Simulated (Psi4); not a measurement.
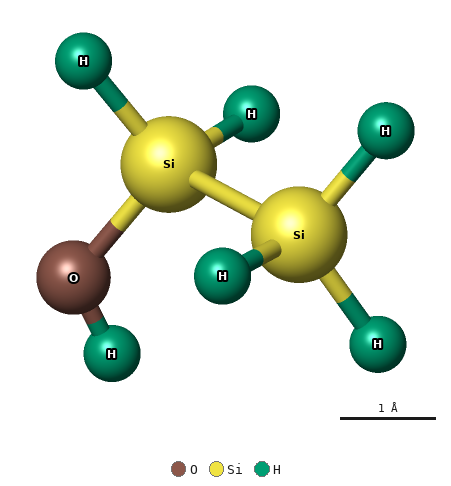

Figure 1. The structure as given in the input (ball-and-stick view, seen at a tilt).

**Si$_{2}$H$_{6}$O: geometry relaxation (part 1 of 4)**

Si$_{2}$H$_{6}$O, SMILES O[SiH2][SiH3], computed with PBE0/def2-TZVPD, RKS (Psi4 1.11).

The geometry comes from this level: PBE0-D4/def2-TZVP.

Input file (run.py):
```python
import psi4

psi4.set_memory('1600 MB')
psi4.set_num_threads(1)
psi4.core.set_output_file('run.log', False)

with open('h6osi2.xyz') as f:
    atoms = ''.join(f.readlines()[2:])
molecule = psi4.geometry('0 1\n' + atoms + 'symmetry c1')

energy_value = psi4.optimize('pbe0/def2-TZVPD')
print('E =', round(energy_value, 9))
print(molecule.to_string(dtype='xyz', units='Angstrom'))
```

File h6osi2.xyz:
```
9
H6OSi2
O     -1.609000     1.039900    -0.762000
Si     0.004800     0.933100    -0.415900
Si     0.544200    -1.038400     0.738600
H     -1.996600     0.341400    -1.290800
H      0.830600     0.994500    -1.657800
H      0.311400     2.125200     0.413000
H      2.012900    -1.104800     0.974500
H      0.146200    -2.228200    -0.066200
H     -0.156000    -1.109100     2.049500
```

Hardware: 1 thread of Intel Xeon @ 2.90GHz (Ice Lake), 64 GiB of memory available, shared host.

Launch command:
```bash
python run.py
```

What the program printed:
```
gradient() will perform analytic gradient computation.

   => Loading Basis Set <=

    Name: DEF2-TZVPD
    Role: ORBITAL
    Keyword: BASIS

         ---------------------------------------------------------
                                   SCF
                              RKS Reference
                        1 Threads,   1525 MiB Core
         ---------------------------------------------------------

  ==> Geometry <==

    Molecular point group: c1
    Full point group: C1

    Geometry (in Angstrom), charge = 0, multiplicity = 1:

       Center              X                  Y                   Z               Mass
    ------------   -----------------  -----------------  -----------------  -----------------
         O           -1.490801230168     0.877090228682    -0.726940805816    15.994914619570
         SI           0.122998769832     0.770290228682    -0.380840805816    27.976926534650
         SI           0.662398769832    -1.201209771318     0.773659194184    27.976926534650
         H           -1.878401230168     0.178590228682    -1.255740805816     1.007825032230
         H            0.948798769832     0.831690228682    -1.622740805816     1.007825032230
         H            0.429598769832     1.962390228682     0.448059194184     1.007825032230
         H            2.131098769832    -1.267609771318     1.009559194184     1.007825032230
         H            0.264398769832    -2.391009771318    -0.031140805816     1.007825032230
         H           -0.037801230168    -1.271909771318     2.084559194184     1.007825032230

  Running in c1 symmetry.

  Rotational constants: A =      0.52014  B =      0.10984  C =      0.09733 [cm^-1]
  Rotational constants: A =  15593.30045  B =   3292.79427  C =   2917.76744 [MHz]
  Nuclear repulsion =  152.934873374031042

  Charge       = 0
  Multiplicity = 1
  Electrons    = 42
  Nalpha       = 21
  Nbeta        = 21

  ==> Algorithm <==

  SCF Algorithm Type is DF.
  DIIS enabled.
  MOM disabled.
  Fractional occupation disabled.
  Guess Type is SAD.
  Energy threshold   = 1.00e-08
  Density threshold  = 1.00e-08
  Integral threshold = 1.00e-12

  ==> Primary Basis <==

  Basis Set: DEF2-TZVPD
    Blend: DEF2-TZVPD
    Number of shells: 74
    Number of basis functions: 180
    Number of Cartesian functions: 198
    Spherical Harmonics?: true
    Max angular momentum: 3

  ==> DFT Potential <==

   => LibXC <=

    Version 7.1.2

   => Composite Functional: PBE0 <=

    PBE0 Hyb-GGA Exchange-Correlation Functional

    Deriv               =              1
    GGA                 =           TRUE
    Meta                =          FALSE

    Exchange Hybrid     =           TRUE
    MP2 Hybrid          =          FALSE

   => Exchange Functionals <=

    0.7500   Perdew, Burke & Ernzerhof

   => Exact (HF) Exchange <=

    0.2500               HF

   => Correlation Functionals <=

    1.0000   Perdew, Burke & Ernzerhof

   => LibXC Density Thresholds  <==

    XC_HYB_GGA_XC_PBEH:  1.00E-15

   => Molecular Quadrature <=

    Radial Scheme          =       TREUTLER
    Pruning Scheme         =           NONE
    Nuclear Scheme         =       TREUTLER

    Blocking Scheme        =         OCTREE
    BS radius alpha        =              1
    Pruning alpha          =              1
    Radial Points          =             75
    Spherical Points       =            302
    Total Points           =         196126
    Total Blocks           =           1508
    Max Points             =            256
    Max Functions          =            177
    Weights Tolerance      =       1.00E-15

   => Loading Basis Set <=

    Name: (DEF2-TZVPD AUX)
    Role: JKFIT
    Keyword: DF_BASIS_SCF

  ==> Integral Setup <==

  DFHelper Memory: AOs need 0.112 GiB; user supplied 0.306 GiB.
  SCF_SUBTYPE=INCORE selected. In-core MEM_DF algorithm will be used.
  Using in-core AOs.

  ==> MemDFJK: Density-Fitted J/K Matrices <==

    J tasked:                   Yes
    K tasked:                   Yes
    wK tasked:                   No
    Memory [MiB]:               313
    Algorithm:                 Core
    Schwarz Cutoff:           1E-12
    Mask sparsity (%):       2.1420
    Fitting Condition:        1E-10

   => Auxiliary Basis Set <=

  Basis Set: (DEF2-TZVPD AUX)
    Blend: DEF2-UNIVERSAL-JKFIT
    Number of shells: 137
    Number of basis functions: 441
    Number of Cartesian functions: 523
    Spherical Harmonics?: true
    Max angular momentum: 4

  Cached 100.0% of DFT collocation blocks in 0.812 [GiB].

  Minimum eigenvalue in the overlap matrix is 2.3698002590E-04.
  Reciprocal condition number of the overlap matrix is 2.6098776001E-05.
    Using symmetric orthogonalization.

  ==> Pre-Iterations <==

  SCF Guess: Superposition of Atomic Densities via on-the-fly atomic UHF (no occupation information).

   -------------------------
    Irrep   Nso     Nmo
   -------------------------
     A        180     180
   -------------------------
    Total     180     180
   -------------------------

  ==> Iterations <==

                           Total Energy        Delta E     RMS |[F,P]|

   @DF-RKS iter SAD:  -656.96495741085960   -6.56965e+02   0.00000e+00
   @DF-RKS iter   1:  -657.37126678950051   -4.06309e-01   4.20171e-03 ADIIS/DIIS
   @DF-RKS iter   2:  -657.07043106249284    3.00836e-01   6.29210e-03 ADIIS/DIIS
   @DF-RKS iter   3:  -657.55799766869336   -4.87567e-01   9.12804e-04 ADIIS/DIIS
   @DF-RKS iter   4:  -657.56817732191837   -1.01797e-02   1.39164e-04 ADIIS/DIIS
   @DF-RKS iter   5:  -657.56845966129060   -2.82339e-04   3.15624e-05 DIIS
   @DF-RKS iter   6:  -657.56848023371560   -2.05724e-05   7.17062e-06 DIIS
   @DF-RKS iter   7:  -657.56848112599062   -8.92275e-07   1.54834e-06 DIIS
   @DF-RKS iter   8:  -657.56848116059302   -3.46024e-08   2.88996e-07 DIIS
   @DF-RKS iter   9:  -657.56848116198182   -1.38880e-09   5.49035e-08 DIIS
   @DF-RKS iter  10:  -657.56848116202787   -4.60432e-11   9.61553e-09 DIIS
  Energy and wave function converged.

  ==> Post-Iterations <==

   Electrons on quadrature grid:
      Ntotal   =   42.0000083587 ; deviation = 8.359e-06

    Orbital Energies [Eh]
    ---------------------

    Doubly Occupied:

       1A    -66.261774     2A    -66.237160     3A    -19.217792
       4A     -5.341029     5A     -5.321324     6A     -3.675685
       7A     -3.674295     8A     -3.674109     9A     -3.654698
      10A     -3.654607    11A     -3.654417    12A     -1.040430
      13A     -0.596735    14A     -0.551787    15A     -0.474036
      16A     -0.405277    17A     -0.389983    18A     -0.363606
      19A     -0.361465    20A     -0.336869    21A     -0.289759

    Virtual:

      22A     -0.024508    23A      0.008464    24A      0.009803
      25A      0.015819    26A      0.034880    27A      0.040869
      28A      0.052665    29A      0.055912    30A      0.067609
      31A      0.076011    32A      0.087810    33A      0.093729
      34A      0.106545    35A      0.117361    36A      0.123691
      37A      0.133750    38A      0.147483    39A      0.154925
      40A      0.165172    41A      0.171425    42A      0.178422
      43A      0.185341    44A      0.196473    45A      0.209270
      46A      0.209612    47A      0.225032    48A      0.227795
      49A      0.235978    50A      0.248690    51A      0.251883
      52A      0.256044    53A      0.268117    54A      0.284662
      55A      0.295662    56A      0.300422    57A      0.312284
      58A      0.319503    59A      0.335579    60A      0.342747
      61A      0.348876    62A      0.364407    63A      0.375008
      64A      0.384248    65A      0.401131    66A      0.405648
      67A      0.414084    68A      0.430624    69A      0.436045
      70A      0.443239    71A      0.460963    72A      0.465021
      73A      0.484707    74A      0.492523    75A      0.496524
      76A      0.497612    77A      0.503937    78A      0.522211
      79A      0.531575    80A      0.551591    81A      0.575594
      82A      0.592494    83A      0.600817    84A      0.617055
      85A      0.633914    86A      0.655740    87A      0.665697
      88A      0.714878    89A      0.735971    90A      0.742595
      91A      0.780734    92A      0.833120    93A      0.848607
      94A      0.874290    95A      0.953431    96A      0.999688
      97A      1.009476    98A      1.024277    99A      1.043439
     100A      1.058274   101A      1.069019   102A      1.126395
     103A      1.137717   104A      1.143504   105A      1.163363
     106A      1.174159   107A      1.183127   108A      1.196220
     109A      1.214554   110A      1.220355   111A      1.233281
     112A      1.256368   113A      1.267138   114A      1.310342
     115A      1.378598   116A      1.398814   117A      1.410089
     118A      1.465819   119A      1.531628   120A      1.546035
     121A      1.575795   122A      1.586071   123A      1.629440
     124A      1.666714   125A      1.682698   126A      1.705902
     127A      1.763897   128A      1.834555   129A      1.902316
     130A      1.910123   131A      1.937635   132A      1.986160
     133A      1.991344   134A      2.002449   135A      2.013525
     136A      2.036109   137A      2.061674   138A      2.078060
     139A      2.100513   140A      2.104965   141A      2.208970
     142A      2.267692   143A      2.423030   144A      2.451933
     145A      2.510535   146A      2.528071   147A      2.547245
     148A      2.551074   149A      2.690658   150A      2.802587
     151A      2.875023   152A      2.919186   153A      2.947515
     154A      2.961478   155A      3.004937   156A      3.053342
     157A      3.098879   158A      3.557983   159A      3.928047
     160A      5.159005   161A      5.190719   162A      5.257850
     163A      5.282158   164A      5.444910   165A      5.486718
     166A      6.255388   167A      6.333095   168A      6.338306
     169A      6.352242   170A      6.387236   171A      6.432496
     172A      6.515468   173A      6.557782   174A      6.632156
     175A      6.661190   176A      6.959879   177A      7.094441
     178A     10.764924   179A     11.244866   180A     43.905355

    Final Occupation by Irrep:
              A
    DOCC [    21 ]
    NA   [    21 ]
    NB   [    21 ]

  @DF-RKS Final Energy:  -657.56848116202787

   => Energetics <=

    Nuclear Repulsion Energy =            152.9348733740310422
    One-Electron Energy =               -1214.5722795020810736
    Two-Electron Energy =                 443.6686344244942575
    DFT Exchange-Correlation Energy =     -39.5997094584719775
    Empirical Dispersion Energy =           0.0000000000000000
    VV10 Nonlocal Energy =                  0.0000000000000000
    Total Energy =                       -657.5684811620278651

Computation Completed

Properties will be evaluated at   0.000000,   0.000000,   0.000000 [a0]

Properties computed using the SCF density matrix

 Multipole Moments:

 ------------------------------------------------------------------------------------
     Multipole            Electronic (a.u.)      Nuclear  (a.u.)        Total (a.u.)
 ------------------------------------------------------------------------------------

 L = 1.  Multiply by 2.5417464519 to convert [e a0] to [Debye]
 Dipole X            :         -1.7680772            1.7514895           -0.0165877
 Dipole Y            :          1.4747546           -1.8406129           -0.3658582
 Dipole Z            :         -0.8659018            0.5980722           -0.2678297
 Magnitude           :                                                    0.4537181

 ------------------------------------------------------------------------------------

	total time  =         12 seconds =       0.20 minutes

         ------------------------------------------------------------
                                   SCF GRAD
         ------------------------------------------------------------

  ==> Geometry <==

    Molecular point group: c1
    Full point group: C1

    Geometry (in Angstrom), charge = 0, multiplicity = 1:

       Center              X                  Y                   Z               Mass
    ------------   -----------------  -----------------  -----------------  -----------------
         O           -1.490801230168     0.877090228682    -0.726940805816    15.994914619570
         SI           0.122998769832     0.770290228682    -0.380840805816    27.976926534650
         SI           0.662398769832    -1.201209771318     0.773659194184    27.976926534650
         H           -1.878401230168     0.178590228682    -1.255740805816     1.007825032230
         H            0.948798769832     0.831690228682    -1.622740805816     1.007825032230
         H            0.429598769832     1.962390228682     0.448059194184     1.007825032230
         H            2.131098769832    -1.267609771318     1.009559194184     1.007825032230
         H            0.264398769832    -2.391009771318    -0.031140805816     1.007825032230
         H           -0.037801230168    -1.271909771318     2.084559194184     1.007825032230

  Nuclear repulsion =  152.934873374031042

  ==> Basis Set <==

  Basis Set: DEF2-TZVPD
    Blend: DEF2-TZVPD
    Number of shells: 74
    Number of basis functions: 180
    Number of Cartesian functions: 198
    Spherical Harmonics?: true
    Max angular momentum: 3

  ==> DFJKGrad: Density-Fitted SCF Gradients <==

    Gradient:                    1
    J tasked:                  Yes
    K tasked:                  Yes
    wK tasked:                  No
    Integrals threads:           1
    Memory [MiB]:             1144
    Schwarz Cutoff:          1E-12
    Fitting Condition:       1E-10

   => Auxiliary Basis Set <=

  Basis Set: (DEF2-TZVPD AUX)
    Blend: DEF2-UNIVERSAL-JKFIT
    Number of shells: 137
    Number of basis functions: 441
    Number of Cartesian functions: 523
    Spherical Harmonics?: true
    Max angular momentum: 4

   => Molecular Quadrature <=

    Radial Scheme          =       TREUTLER
    Pruning Scheme         =           NONE
    Nuclear Scheme         =       TREUTLER

    Blocking Scheme        =         OCTREE
    BS radius alpha        =              1
    Pruning alpha          =              1
    Radial Points          =             75
    Spherical Points       =            302
    Total Points           =         196126
    Total Blocks           =           1508
    Max Points             =            256
    Max Functions          =            177
    Weights Tolerance      =       1.00E-15

  -Total Gradient:
     Atom            X                  Y                   Z
    ------   -----------------  -----------------  -----------------
       1        0.000712683477    -0.000166996137     0.000342585942
       2       -0.001090036467     0.000031668689    -0.000376236382
       3       -0.000047782187     0.000262429558    -0.000171709805
       4        0.000345365098    -0.000003162208     0.000132567075
       5        0.000115222299    -0.000136526327     0.000110871270
       6        0.000089328223    -0.000127175162     0.000058729642
       7       -0.000088655206     0.000029211479    -0.000019801779
       8       -0.000011961189     0.000065030536     0.000015466687
       9       -0.000007082996     0.000019212281    -0.000080189397
```

The Psi4 run behind this (9 atoms in its input) took 43 s of wall time on one thread of Intel Xeon Platinum 8375C (Ice Lake). The machine was shared with other jobs, which can slow a run.
